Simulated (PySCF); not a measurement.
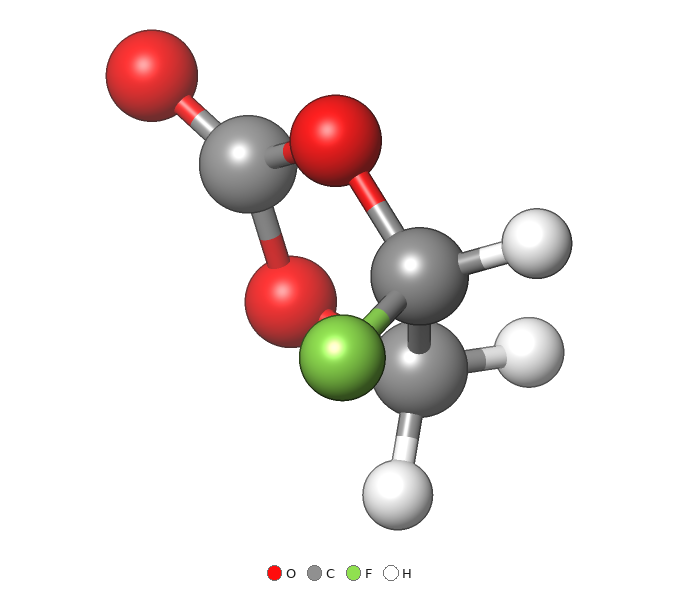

The geometry was computed by an optimisation with PBE0-D3(BJ)/def2-SVP. No frequency run is at hand to confirm it as a minimum. Program: PySCF 2.14.0.

Compare dipole (D) at these levels: B3LYP/pcJ-1; CAM-B3LYP/pcSseg-2; PBE0/def2-SVPD; PBE0/pcSseg-1.

```json
{"level": "B3LYP/pcJ-1", "dipole (D)": "4.91"}
{"level": "CAM-B3LYP/pcSseg-2", "dipole (D)": "4.95"}
{"level": "PBE0/def2-SVPD", "dipole (D)": "4.85"}
{"level": "PBE0/pcSseg-1", "dipole (D)": "4.92"}
```

Run times: 4 timed runs behind this (inputs of 10 atoms) took 9.9 s to 2.1 min of wall time each, on one thread (processor not recorded).
